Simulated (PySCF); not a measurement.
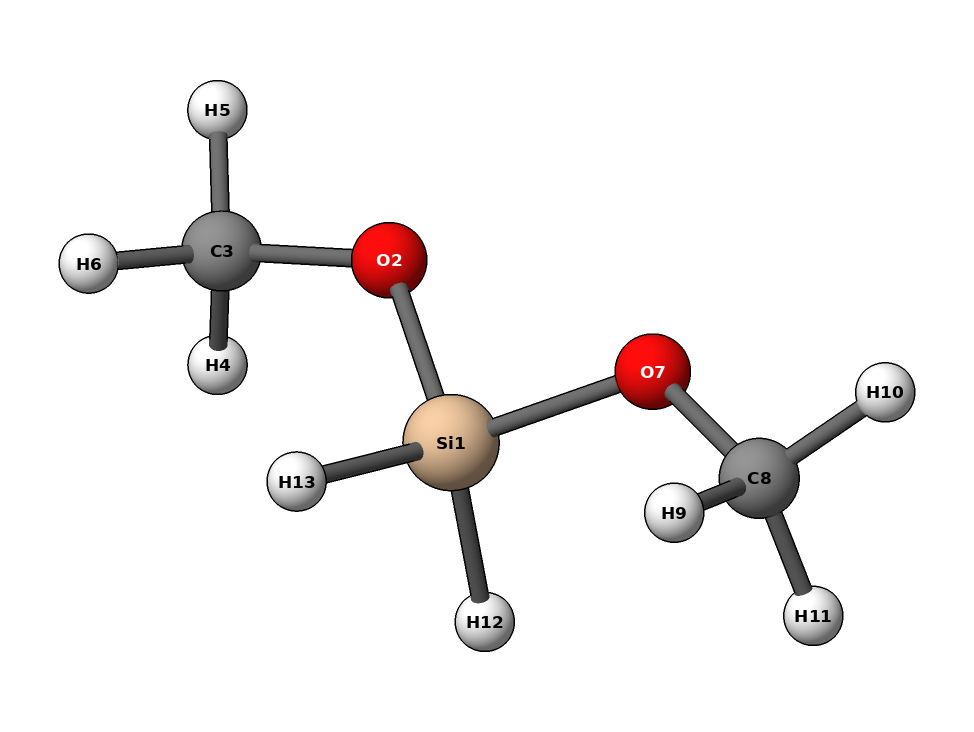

The questions are on isotropic NMR shieldings of the H atoms. The computed structure is the end point of a PBE0-D3(BJ)/def2-SVP optimisation. No frequency run is at hand to confirm it as a minimum. Properties computed with GIAO PBE0/pcSseg-1 NMR shielding, non-relativistic, gas phase (PySCF 2.14.0).

Give the isotropic NMR shieldings of the H atoms atom by atom.

```tsv
atom	σ (ppm)
H4	27.75
H5	27.49
H6	27.75
H9	27.74
H10	27.49
H11	27.74
H12	26.50
H13	26.51
```

The PBE0/pcSseg-1 NMR shielding run behind this (13 atoms in its input) needed 15 s of wall time on one thread of Arm Neoverse V1, with a peak memory of 0.64 GiB. The host was shared, so the time is rough.
